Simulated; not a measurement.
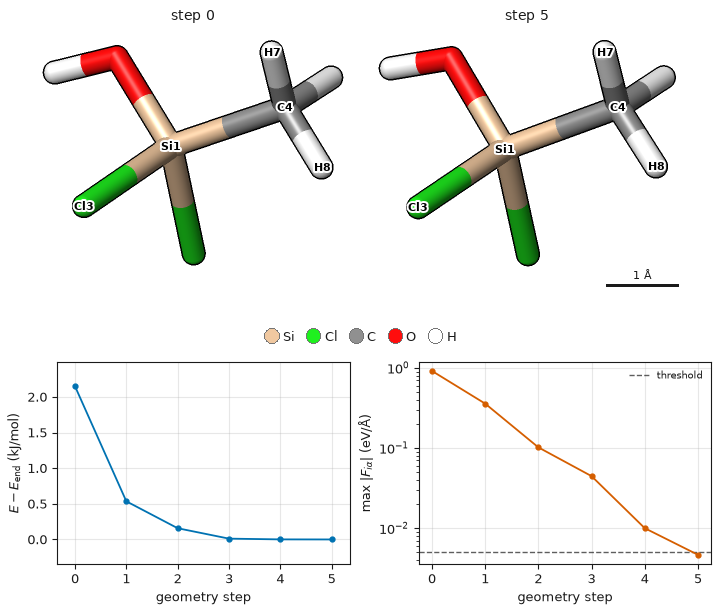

First and last geometry of a relaxation of CH4Cl2OSi, with the history of the run. A stick model, seen at a tilt.

It is one of the separated products of a reaction.

Theory: RKS PBE0-D4/def2-TZVP. (force threshold 0.005 eV/Å; at most 200 steps)

Read the history and describe the run.

Answer. It converged. An H atom moves most after the best rigid fit: 0.065 Å. By element the largest moves are H 0.065 Å, Si 0.039 Å, O 0.022 Å, Cl 0.021 Å, C 0.011 Å. Among the contacts that change: H–O 0.979 → 0.959 Å, Cl–Si 2.065 → 2.052 Å, O–Si 1.615 → 1.626 Å. Among the angles between lasting bonds that change: Si–O–H 115.1° → 118.7°, C–Si–O 110.8° → 108.6°. After 5 geometry steps the energy has fallen by 2.15 kJ/mol. The largest force component goes from 0.91 to 0.0047 eV/Å.

Cost: the PBE0-D4/def2-TZVP relaxation behind this (9 atoms in its input) needed 12 s on one NVIDIA H100 GPU, with 4 threads of AMD EPYC 7R13. The host and GPU were shared with other jobs. The program was a development build.
